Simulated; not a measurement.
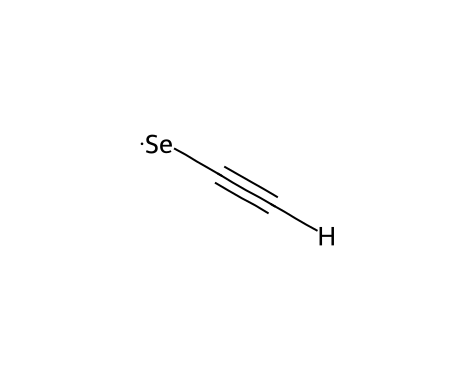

(Drawn from a calculation with the program.)

State: neutral, doublet.

**Write the SMILES.**

C#C[Se]

**What is the molecular formula?**

C2HSe.

**An optimisation with PBE0-D4/def2-TZVP gave a structure of which point group?**

C∞v.

Time and hardware: the PBE0-D4/def2-TZVP relaxation behind this (4 atoms in its input) took 4.2 min of wall time on 2 threads of Arm Neoverse V2. The host was shared with other jobs. The program was a development build.
